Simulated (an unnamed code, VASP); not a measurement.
# Cross-check of BiN between VASP and the unnamed code, part 2 of 2

One calculation is typed for both programs; each brings its own data sets and cutoff. How far apart do they land? The cell is invented: As first built, before any earlier steps moved the atoms: it takes the LuN structure with some of its atoms replaced by other elements, volume scaled by an estimate. It may not be a known or stable phase. The cell comes out of the VASP series on this material, whose earlier steps may have relaxed, scaled or displaced it; both programs get it as it stands.

VASP 6.6.1 and the unnamed code.

So far: The structure; VASP: band structure, HSE06.

### Step 3. The unnamed code: band structure, HSE06

Level of this step: the unnamed code beside VASP: Kohn-Sham DFT, plane waves, HSE06 (unnamed code).

The unnamed code runs on its default PAW (the set named soft_2) files.

The same cell, functional, mesh and smearing now go to the unnamed code, which takes its cutoff from its data sets.

input.yaml

```yaml
crystal:
  lattice:
    - [0.0, 2.5735446719, 2.5735446719]
    - [2.5735446719, 0.0, 2.5735446719]
    - [2.5735446719, 2.5735446719, 0.0]
  atoms:
    - { symbol: Bi, position: [0.0, 0.0, 0.0] }
    - { symbol: "N", position: [0.5, 0.5, 0.5] }
hamiltonian:
  xc: { exchange: pbe, correlation: pbe, exx: { coeff: 0.25, omega: 0.2 } }
  pseudopotentials: { kind: paw }
kpoints:
  mp_grid: { grid: [5, 5, 5] }
  band_path:
    path:
      - [0.0, 0.0, 0.0]
      - [0.5, 0.0, 0.5]
      - [0.5, 0.2, 0.7]
      - [0.4, 0.35, 0.75]
      - [0.15, 0.15, 0.3]
      - [0.2, 0.2, 0.2]
      - [0.55, 0.4, 0.55]
      - [0.6, 0.25, 0.65]
      - [0.5, 0.25, 0.75]
      - [0.5, 0.45, 0.55]
      - [0.5, 0.5, 0.5]
      - [0.375, 0.375, 0.75]
      - [0.5, 0.0, 0.5]
    npoints: 1
scf:
  occupations: { method: gaussian, width: 0.02 }
  n_extra_bands: 7
output:
  forces: true
  stress: true
  eigenvalues: true
```

On the command line:

```console
$ dft run input.yaml --threads 4 --pin off --max-ram 9216MiB --backend cpu --events-out ev --progress --plain --runs-dir out
```

Numbers of over 12 decimals in the logs are rounded to 6 here.

What it wrote:

```text
Warning: output.stress: scf.convergence.dr2_threshold = 1e-7 eV (the SCF's general default) is looser than the 2e-10 eV advised for a printed stress (1e-10 eV for each atom of the cell: 2). What an SCF threshold leaves in a stress goes as its square root, and in the free energy as the threshold itself, and one threshold admits the most on a small cell: [figures from the program's tests cut] Set scf.convergence.dr2_threshold to 2e-10 eV or tighter. The threshold is an SCF's pass mark: one that does not reach it within its budget of iterations ends unconverged, or closes short of it on a stop that the run arms, and scf.convergence.dr2_threshold's page says what that costs each kind of run
Warning: output.stress: scf.exx.energy_threshold = 1e-6 eV is looser than the 2e-8 eV advised for a stress under a hybrid functional (1e-8 eV for each atom of the cell: 2). Every SCF of the exchange loop can meet its threshold on dr2 while the loop round them stops early: no threshold on dr2 bounds what that leaves in the stress. Set scf.exx.energy_threshold to 2e-8 eV or tighter. The threshold is the loop's pass mark: a loop that does not reach it within its budget of cycles ends unconverged, and scf.exx.energy_threshold's page has the law
scf.n_extra_bands = 7 over 10 filled bands (N_el = 20.0): the run solves 17 bands
Engine: dft, aarch64-unknown-linux-gnu
Pseudopotentials: kind: paw
Pseudopotential: Bi, paw, valence charge 15, recommended cutoff 420 eV (normal), Bi.paw
Pseudopotential: N, paw, valence charge 5, recommended cutoff 420 eV (normal), N.paw
Functional definition: unnamed
  parameter a_1 = 0.25
  parameter omega_1 = 0.2/angstrom
  exchange = pbe_x + (-a_1)*pbe_x_sr(omega_1) + a_1*exact_x_sr(omega_1)
  correlation = pbe_c
Crystal: 2 atoms, lattice volume = 34.090 Å³
Basis set: ecut = 420 eV, 645 PW (Γ), exchange–correlation on 50×50×50 points (8 copies of the dense FFT grid, shifted against one another)
Bands: 17, of which v1, the nominal top of the filled ones, is band 10 counted from 1 (9 counted from 0)
Symmetry: 48 space group operations
Space group: Fm-3m (ITA 225), of the structure as read, at distance tolerance 3.2e-5 Å
k-points: 10 of 125
Non-local potential: Bi, projectors of the file, l = 0: 2, l = 1: 2, l = 2: 2, l = 3: 2
Non-local potential: N, projectors of the file, l = 0: 2, l = 1: 2, l = 2: 1
PAW form: soft (Blöchl's): semilocal exchange-correlation on the pseudo side does not see the compensation charge
PAW frozen core: Bi, regenerated for the run's functional, and the local potential with it (the file was generated under x = pbe(κ = 0.804, μ = 0.219515), c = pbe(β = 0.066725))
PAW frozen core: N, regenerated for the run's functional, and the local potential with it (the file was generated under x = pbe(κ = 0.804, μ = 0.219515), c = pbe(β = 0.066725))
PAW one-centre angular grid: Bi, 590 points (default); XC on 64 Gauss nodes
PAW one-centre angular grid: N, 110 points (default); XC on 64 Gauss nodes
Initial density: superposition of atomic densities (neutral atoms: chi_scale 0, normalization atom), corrected by the library's trained network
Initial wavefunctions: pseudopotential atomic-orbital guess
Functional: x = pbe(κ = 0.804, μ = 0.219515), c = pbe(β = 0.066725), warm-up for x = pbe(κ = 0.804, μ = 0.219515) + 0.25 (exact − pbe) at short range (hse, ω = 0.2 Å⁻¹), c = pbe(β = 0.066725)
SCF iter   1: F=—  HF=-12779.057220 eV  |F-HF|=—  |Δ(HF+E_count)|=         —  Δρ=5.34e-3  dr2=1.28e-2  ethr=1.77e-3  ⟨swp⟩=11.3  Hψ=884  notcnv=0
preconditioner: auto → none  [insulator: Δε(μ)=0.858 eV  Ē_g=23.373 eV  σ=0.020 eV  W_gap=1.00  n_scr=14 (ndim 8)  ℏωp=28.4 eV  f_vac=0.000  D(μ)=0.00/eV (n_scr^D=0)]
SCF iter   2: F=—  HF=-12779.055849 eV  |F-HF|=—  |Δ(HF+E_count)|=   1.37e-3  Δρ=2.36e-3  dr2=2.77e-3  ethr=6.38e-5  ⟨swp⟩=4.1  Hψ=384  notcnv=0  defer=1
iter 3 solved again at ethr=4.84e-8 eV; its pass at ethr=1.38e-5 eV (dr2=9.68e-6 eV) is discarded
SCF iter   3: F=-12779.055385 eV  HF=-12779.055381 eV  |F-HF|=4.18e-6  |Δ(HF+E_count)|=   4.68e-4  Δρ=2.08e-4  dr2=9.29e-6  ethr=4.84e-8  ⟨swp⟩=4.1  Hψ=808  notcnv=0
SCF 1 stopped early in 3 iterations: F = -12779.055385 eV  dr2 = 9.29e-6
  greatest PAW one-centre occupation: 0.990 electrons in one spin orbital (limit 2), on the Bi atom at site 0 (counted from 0), in its partial waves of l = 2
Initial density: handed on by an earlier stage of this run
Initial wavefunctions: those handed on with the density
Functional: x = pbe(κ = 0.804, μ = 0.219515) + 0.25 (exact − pbe) at short range (hse, ω = 0.2 Å⁻¹), c = pbe(β = 0.066725)
Exchange kernel: α = 0.2500, screened, ω = 0.2000 Å⁻¹, Wigner–Seitz truncation, v(0) = 1120.0856 eV·Å³, q-mesh 5×5×5, nearest image of the exchange supercell L = 18.20 Å, pair-density grid 15×15×15, without the augmentation charges, whose exchange is taken in its separable form by FFT convolution over the k-point mesh (sized by the pseudopotential files, 20×20×20 at the most), smooth part of the exact exchange by density-matrix convolution
Frozen-core exchange: fock
SCF iter   1: F=—  HF=-12782.217445 eV  |F-HF|=—  |Δ(HF+E_count)|=         —  Δρ=7.71e-3  dr2=1.22e-2  ethr=4.64e-7  ⟨swp⟩=7.5  Hψ=924  notcnv=0
preconditioner: auto → none  [insulator: Δε(μ)=1.320 eV  Ē_g=25.663 eV  σ=0.020 eV  W_gap=1.00  n_scr=14 (ndim 8)  ℏωp=28.4 eV  f_vac=0.000  D(μ)=0.00/eV (n_scr^D=0)]
SCF iter   2: F=—  HF=-12782.213555 eV  |F-HF|=—  |Δ(HF+E_count)|=   3.89e-3  Δρ=3.51e-3  dr2=2.72e-3  ethr=4.64e-7  ⟨swp⟩=4.0  Hψ=467  notcnv=0
SCF iter   3: F=—  HF=-12782.219921 eV  |F-HF|=—  |Δ(HF+E_count)|=   6.37e-3  Δρ=2.61e-3  dr2=3.55e-3  ethr=4.64e-7  ⟨swp⟩=4.0  Hψ=529  notcnv=0
SCF iter   4: F=—  HF=-12782.220072 eV  |F-HF|=—  |Δ(HF+E_count)|=   1.51e-4  Δρ=3.05e-3  dr2=4.23e-3  ethr=4.64e-7  ⟨swp⟩=4.7  Hψ=510  notcnv=0
SCF iter   5: F=—  HF=-12782.219248 eV  |F-HF|=—  |Δ(HF+E_count)|=   8.24e-4  Δρ=1.30e-3  dr2=8.08e-4  ethr=4.64e-7  ⟨swp⟩=3.8  Hψ=357  notcnv=0
SCF iter   6: F=—  HF=-12782.219076 eV  |F-HF|=—  |Δ(HF+E_count)|=   1.72e-4  Δρ=2.72e-4  dr2=5.15e-5  ethr=4.64e-7  ⟨swp⟩=3.0  Hψ=311  notcnv=0
SCF iter   7: F=—  HF=-12782.219158 eV  |F-HF|=—  |Δ(HF+E_count)|=   8.20e-5  Δρ=1.69e-4  dr2=1.87e-5  ethr=1.69e-7  ⟨swp⟩=2.2  Hψ=279  notcnv=0  defer=1
SCF iter   8: F=-12782.219154 eV  HF=-12782.219155 eV  |F-HF|=2.75e-7  |Δ(HF+E_count)|=   3.63e-6  Δρ=2.45e-5  dr2=2.65e-6  ethr=7.36e-8  ⟨swp⟩=2.0  Hψ=273  notcnv=0
SCF 2 stopped early in 8 iterations: F = -12782.219154 eV  dr2 = 2.65e-6
  greatest PAW one-centre occupation: 0.991 electrons in one spin orbital (limit 2), on the Bi atom at site 0 (counted from 0), in its partial waves of l = 2
hybrid outer 1: dexx = +7.013e-3 eV, tail = 2.40e-5 eV
Exchange kernel: α = 0.2500, screened, ω = 0.2000 Å⁻¹, Wigner–Seitz truncation, v(0) = 1120.0856 eV·Å³, q-mesh 5×5×5, nearest image of the exchange supercell L = 18.20 Å, pair-density grid 15×15×15, without the augmentation charges, whose exchange is taken in its separable form by FFT convolution over the k-point mesh (sized by the pseudopotential files, 20×20×20 at the most), smooth part of the exact exchange by density-matrix convolution
Frozen-core exchange: fock
SCF iter   1: F=—  HF=-12782.219006 eV  |F-HF|=—  |Δ(HF+E_count)|=         —  Δρ=4.35e-5  dr2=9.81e-7  ethr=6.00e-7  ⟨swp⟩=4.2  Hψ=421  notcnv=0
preconditioner: auto → none  [insulator: Δε(μ)=1.319 eV  Ē_g=25.667 eV  σ=0.020 eV  W_gap=1.00  n_scr=14 (ndim 8)  ℏωp=28.4 eV  f_vac=0.000  D(μ)=0.00/eV (n_scr^D=0)]
SCF iter   2: F=—  HF=-12782.219006 eV  |F-HF|=—  |Δ(HF+E_count)|=   1.07e-7  Δρ=1.37e-5  dr2=8.02e-8  ethr=4.62e-9  ⟨swp⟩=4.0  Hψ=373  notcnv=0
SCF iter   3: F=—  HF=-12782.219007 eV  |F-HF|=—  |Δ(HF+E_count)|=   1.37e-7  Δρ=7.55e-6  dr2=1.66e-8  ethr=1.59e-10  ⟨swp⟩=4.4  Hψ=456  notcnv=0
SCF iter   4: F=-12782.219007 eV  HF=-12782.219007 eV  |F-HF|=2.70e-9  |Δ(HF+E_count)|=   3.54e-9  Δρ=2.74e-6  dr2=3.01e-9  ethr=7.86e-11  ⟨swp⟩=2.8  Hψ=301  notcnv=0  defer=5
SCF 3 converged in 4 iterations: F = -12782.219007 eV  dr2 = 3.01e-9
  Residual-converged pass: ⟨swp⟩=3.0  Hψ=363  notcnv=0  max |occ|·‖R‖ = 2.3e-6 eV (tolerance 2.4e-6 eV)  dr2=2.86e-9  dr2_onsite=1.32e-10  max |Δocc| = 0.0e0
hybrid outer 2: dexx = +1.497e-7 eV, tail = 1.10e-8 eV, Δε = 3.56e-3 eV (about 1.15e-4 eV left of the loop's levels)
NSCF: frozen V_eff on 13 k-points
hybrid SCF converged: 2 outer / 12 inner (+3 warm-up), last move |dexx| = 1.50e-7 eV, tail = 1.10e-8 eV
Stability not checked: this state was not tested for a lower state beside it, because the functional holds exact exchange (a hybrid, or Hartree-Fock), whose exchange loop this test does not read (fock_operator; see scf.lower_state_search)
Free energy (F): -12782.219007 eV
Frozen-core exchange: fock
Harris-Foulkes:  -12782.219007 eV  (|F-HF|=2.70e-9)
Internal energy: -12782.219007 eV  (E = F + TS)
E sigma→0 (E₀):  -12782.219007 eV
Fermi energy:    13.077034 eV
--- Per-component energies (eV) ---
  E_band       = -73.132500
  E_kinetic    = 425.242780
  E_local      = -1413.324885  (includes V_loc(G=0)·N_el)
  E_nonlocal   = 609.935058
  E_hartree    = 432.472176
  E_xc         = -169.827513
  E_vxc        = -175.948893  (∫ρ·V_xc dr)
  E_exx        = -47.868726  (= α·E_x^exact, valence–valence)
  E_paw        = -10786.984884  (= ΣΔE_a)
  E_vpaw       = -288.243436  (= ΣTr[D̂ρ^β])
  E_aug_tail   = -0.000344  (compensation charges beyond the density's cutoff)
  E_ewald      = -1831.992893
  E_core_change = 0.130226  (= ΣΔE_core)
  E_smearing   = -0.000000  (= −TS)
  E_closure    = -0.000000  (closes the sum)
  Σ components = -12782.219007   (vs F -12782.219007, Δ=0.00e0)
--- Forces (eV/Å), atoms counted from 1 ---
  atom   1  Bi    -0.00000000    -0.00000000     0.00000000
  atom   2  N      0.00000000    -0.00000000    -0.00000000
  max |Σ_I F_I| component: 9.40e-30 eV/Å
--- Stress (GPa, compression-positive) ---
       -5.411782       0.000000      -0.000000
        0.000000      -5.411782      -0.000000
        0.000000      -0.000000      -5.411782
  P = ⅓ Tr σ = -5.4118 GPa (-54.118 kbar)
--- Band table (eV; the first three rows and the last of 10) ---
  k-point 0: bands = [... 6 lower, 4.4843, 9.9676, 9.9676, 9.9676, 19.7032, 19.7032, 19.7032, 22.3829, ... 3 higher]
  k-point 1: bands = [... 6 lower, 3.0974, 10.1456, 10.1456, 10.8061, 16.3792, 17.9398, 17.9398, 21.2554, ... 3 higher]
  k-point 2: bands = [... 6 lower, 0.6475, 10.5392, 10.5392, 11.7468, 13.7362, 15.9259, 15.9259, 22.1379, ... 3 higher]
  k-point 9: bands = [... 6 lower, 1.4223, 6.9735, 7.0561, 11.3696, 15.3405, 17.6868, 17.8794, 22.5996, ... 3 higher]
```

It took 19 s on 4 threads of Arm Neoverse V1, shared host; peak memory 0.71 GiB; 67 s of CPU time.

### Step 4. Comparison

Known differences besides the PAW data sets themselves: exact exchange at q = 0 is treated differently, which shows on coarse meshes; VASP keeps PBE cores, the unnamed code makes them for the functional; the cutoff is 420 eV in the unnamed code and 520 eV in VASP; VASP takes a coarser grid for exact exchange (PRECFOCK = Fast). Total energies have different zeros and are not compared.

The two programs side by side:

```
                     quantity  unnamed  VASP  difference
gap over the path points (eV)   0.100  0.116      -0.016
```

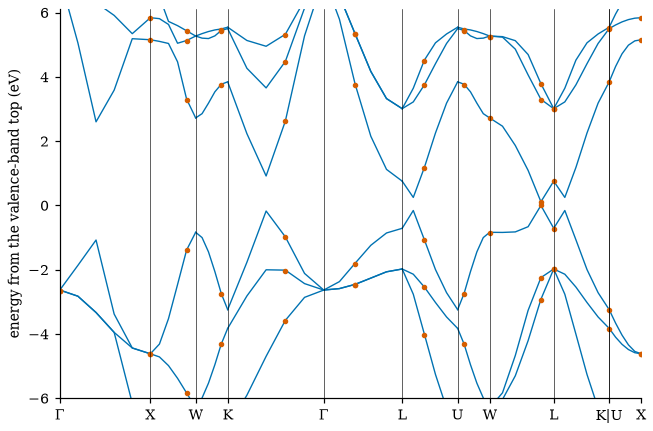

Bands from VASP (lines) and levels from the unnamed code (dots). Dots without a line are higher empty bands that the VASP plot leaves out.

Levels at points of the path, from each program's valence-band top (eV; 4 filled, then empty):

| k (reciprocal lattice) | unnamed code | VASP |
| --- | --- | --- |
| 0.000 0.000 0.000 | -8.13 -2.65 -2.65 -2.65 7.09 7.09 7.09 | -8.13 -2.63 -2.63 -2.63 7.10 7.10 7.10 |
| 0.500 0.000 0.500 | -9.69 -7.61 -4.63 -4.63 5.15 5.83 6.80 | -9.70 -7.60 -4.62 -4.62 5.16 5.84 6.82 |
| 0.500 0.200 0.700 | -10.90 -6.74 -5.85 -1.39 3.29 5.12 5.42 | -10.91 -6.73 -5.83 -1.39 3.31 5.13 5.44 |
| 0.400 0.350 0.750 | -11.08 -6.88 -4.32 -2.75 3.76 5.43 5.47 | -11.08 -6.87 -4.31 -2.74 3.77 5.45 5.49 |
| 0.150 0.150 0.300 | -9.88 -3.59 -2.02 -0.99 2.61 4.47 5.31 | -9.88 -3.58 -2.01 -0.98 2.62 4.48 5.33 |
| 0.200 0.200 0.200 | -9.52 -2.47 -2.47 -1.81 3.76 5.33 5.33 | -9.52 -2.46 -2.46 -1.80 3.77 5.34 5.34 |
| 0.550 0.400 0.550 | -12.26 -4.02 -2.55 -1.07 1.17 3.74 4.51 | -12.26 -4.00 -2.54 -1.07 1.18 3.75 4.52 |
| 0.600 0.250 0.650 | -11.08 -6.88 -4.32 -2.75 3.76 5.43 5.47 | -11.08 -6.87 -4.31 -2.74 3.77 5.45 5.49 |
| 0.500 0.250 0.750 | -11.01 -6.31 -6.31 -0.84 2.71 5.25 5.25 | -11.01 -6.30 -6.30 -0.83 2.72 5.27 5.27 |
| 0.500 0.450 0.550 | -12.46 -2.93 -2.26 0.00 0.10 3.29 3.78 | -12.46 -2.92 -2.25 0.00 0.12 3.30 3.79 |

Among the levels compared (up to four filled and three empty ones at each point), filled levels agree within 16 meV and empty ones within 18 meV.

### Step 5. Summary of results

```yaml
difference_in_gap_over_the_path_points_band_structure_hse06: -0.016 eV
```

**Reading.** The difference in gap over the path points is -0.016 eV (band structure, HSE06), within the 0.08 eV picked in this series as the mark of a large difference. Differences of this kind measure data sets and numerical settings, not the functional's error against experiment.

[Lines on the potential files, build, host, timing and source positions are cut from VASP's logs without a mark.]

[Logs are printed without paths, hosts, clocks, repeated set-up lines and the standing remarks that a program may print on its own settings, such as how far it seeks lower states.]

[Hosts, paths, dates, database ids (printed as entryN), source tags and the programs' standing remarks are cut or masked in the printed files.]
